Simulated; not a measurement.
# C2H8N (SMILES CC[NH3+]) (charge +1): what the fields show

```xyz
11

C    -0.6766    0.5861   -0.0570
C    -0.1077    0.2660    1.3026
N     0.6977    1.4195    1.8407
H     0.1108    0.7778   -0.8020
H    -1.3634    1.4460   -0.0278
H    -1.2545   -0.2793   -0.4105
H    -0.8905    0.0649    2.0476
H     0.5718   -0.5978    1.2797
H     0.1244    2.2695    1.9292
H     1.0942    1.2193    2.7682
H     1.4813    1.6546    1.2164
```

Geometry: PBE0-D3(BJ)/def2-SVP.

The calculation used an electronic-structure code, isolated molecule in a Gaussian basis; Kohn-Sham density functional theory, functional PBE0.

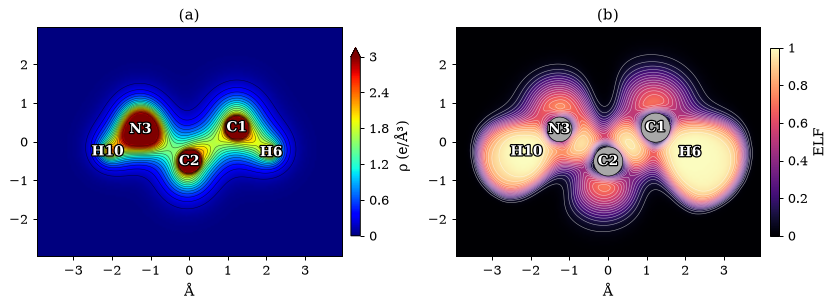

Figure 1. (a) electron density; (b) electron localisation function on the plane of atoms C1, C2 and N3. Grey discs cover the atomic cores in the ELF map.

What do the fields say about this system?

Answer.
- The plane passes through C, N and H nuclei.
- C–N (1.51 Å): the density is about 1.7 e/Å³ at the midpoint, with its minimum of 1.5 e/Å³ about 0.5 Å from C; the ELF peaks at about 0.95 between the atoms: a shared electron pair.
- C–C (1.51 Å): ρ is about 1.7 e/Å³ halfway; the ELF peaks at about 0.95 between the atoms, as expected for localised, covalent bonding.
- N–H (1.03 Å): the density is about 3 e/Å³ at the midpoint; the ELF climbs to about 1 towards the hydrogen, as it does in any bond to H (a covalent bond by its length).
- C–H (1.10 Å): ρ is about 2 e/Å³ halfway; the ELF climbs to about 1 towards the hydrogen: an ordinary covalent bond to hydrogen.

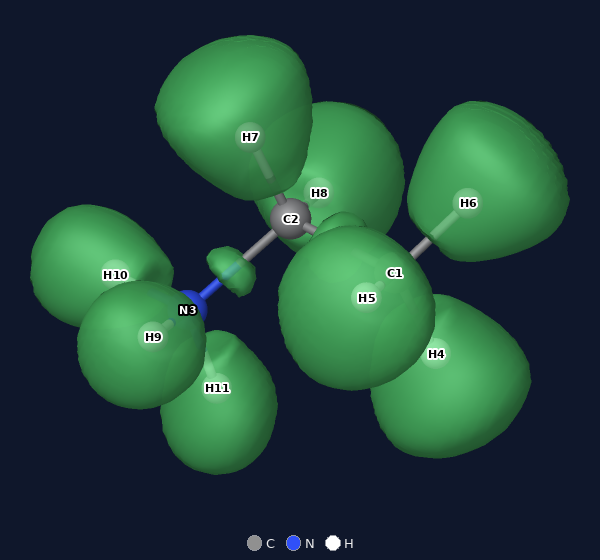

Figure 2. Isosurface of the ELF at 0.85 (green), seen at a tilt. Core shells and regions of very low density are left out.

What do the ELF domains correspond to?

Answer. The surface consists of one region between bonded C–C atoms (shared pairs), one region between bonded C–N atoms (shared pairs) and eight regions around hydrogen nuclei.

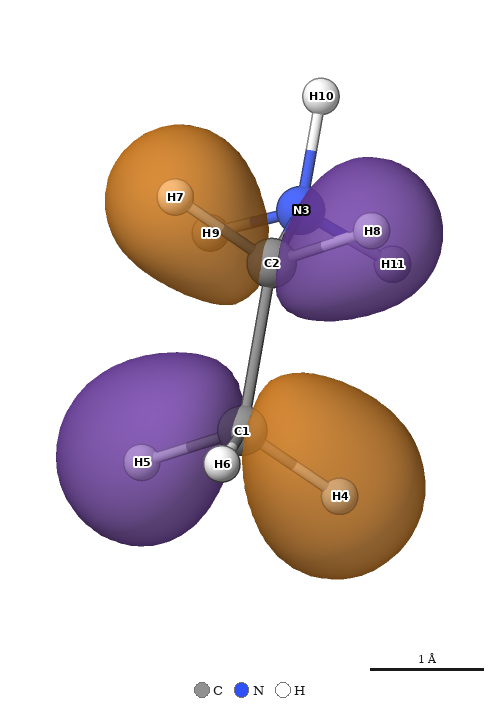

Figure 3. The HOMO at ±0.15 Å⁻³ᐟ² (orange and purple are the two phases), seen at an oblique angle.

Describe this orbital and give its energy.

Answer. Its weight (Hirshfeld) is mainly on C1 (about 30 %), C2 (about 15 %), H4 (about 15 %), H5 (about 15 %), H8 (about 10 %) and H7 (about 10 %). Its energy is −15.21 eV.

Cost: the run behind this (11 atoms in its input) took 12 s of wall time on one thread of Intel Xeon at 2.5 GHz (Skylake/Cascade Lake). The command was `dft run input.yaml --threads 1 --pin off --max-ram 2610MiB --events-out events.jsonl --progress --plain --runs-dir runs`. The host was shared, so the time is rough. The program was a development build.
